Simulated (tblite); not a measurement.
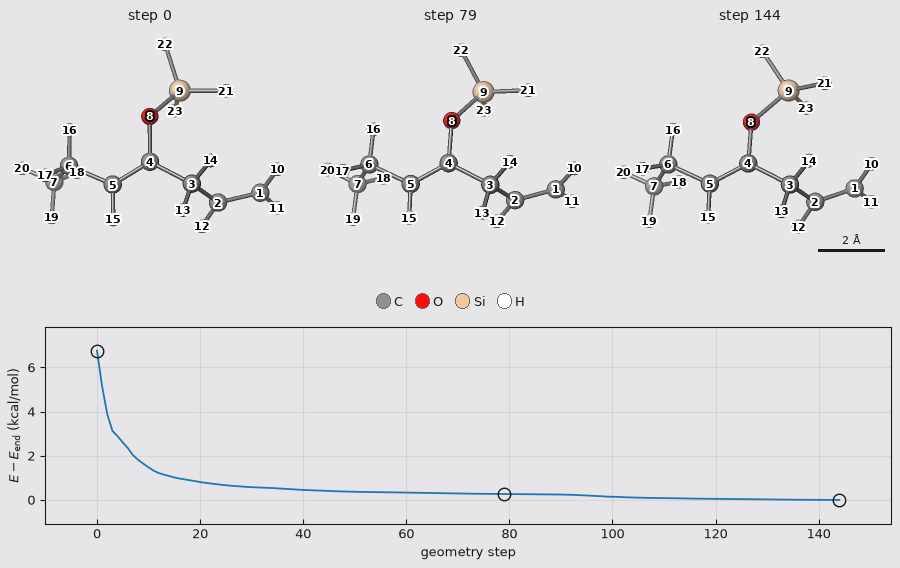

Frames of a relaxation of C7H14OSi, marked on the history of the run. The picture is a ball-and-stick view, seen at a tilt.

These are results of GFN2-xTB geometry optimisation, gas phase in tblite 0.8.0, not measurements. 

**Describe the path.**

The largest move after the best rigid fit is that of H23, 0.99 Å. By element the largest moves are H 0.99 Å, O 0.46 Å, C 0.30 Å, Si 0.29 Å. Among the contacts that change: O8–Si9 1.661 → 1.617 Å, C4–O8 1.392 → 1.353 Å, Si9–H22 1.492 → 1.456 Å, C1–C2 1.349 → 1.320 Å. Among the angles between lasting bonds that change: C4–O8–Si9 120.8° → 137.9°, O8–Si9–H22 109.1° → 98.8°, H22–Si9–H23 108.0° → 113.5°. Among other motions, groups turn about C4–O8 by about 40°. Over 144 geometry steps the energy falls by 6.76 kcal/mol. The run took 3.4 s on 1 thread of Intel(R) Xeon(R) Processor @ 2.70GHz, with other jobs on the host. From step 0 to 79: H15 moves most (0.34 Å), energy −6.49 kcal/mol. From step 79 to 144: H23 moves most (0.72 Å), energy −0.27 kcal/mol.
